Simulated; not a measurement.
# The crystal structure of SnGe

SnGe, hexagonal, space group P6₃/mmc (No. 194), a = 4.115 Å and c = 6.530 Å. The picture shows the structure after relaxing cell and atoms with PBEsol.

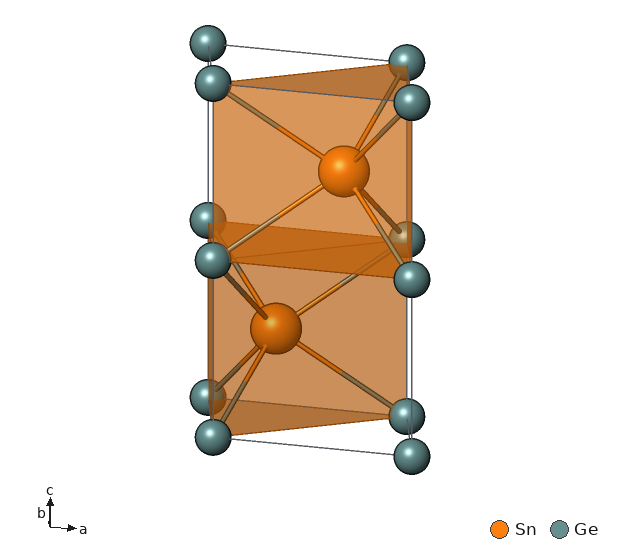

The Sn atoms sit inside the shaded polyhedra. The frame is the conventional cell.

Around each Sn lie six Ge, at the corners of a trigonal prism, 2.88 Å away. The SnGe₆ trigonal prisms share edges and corners with one another. Each Ge is bound to six Sn. The bonds link all atoms into one three-dimensional net.

The conventional cell holds 2 formula units in 95.8 Å³, which makes a density of 6.64 g/cm³. The structure was constructed for the calculation and doesn't come from an experiment.

Cost of the run (cell relaxation, PBEsol, SnGe, 4 atoms, k-mesh 12×12×8, cutoff 420 eV): 13 s of wall time on 4 threads of AMD EPYC 7R13 (Zen 3), shared host.
